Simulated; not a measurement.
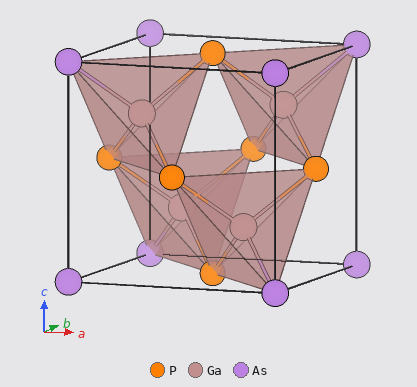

A polyhedral rendering, viewed slightly off an axis. One conventional unit cell is framed, with atoms on its boundary repeated.

Ga4AsP3, space group P-43m (No. 215), a = 5.50 Å, b = 5.50 Å, c = 5.50 Å, α = 90.00°, β = 90.00°, γ = 90.00°.

Theory: difference of finished runs, DFT, r2SCAN, plane waves, PAW. Numerical settings: plane-wave cutoff 500 eV.

### Is it conducting or gapped at this level?

A semiconductor at this level, with a gap of 1.58 eV.

The model was built from a structure type filled with these elements by a generator (whether the compound takes this form wasn't checked). Earlier steps of the study, as a rule a relaxation of our own, may have changed the cell and positions, so they can lie some per cent off the listed ones. The program was used for an electronic-structure calculation on it.
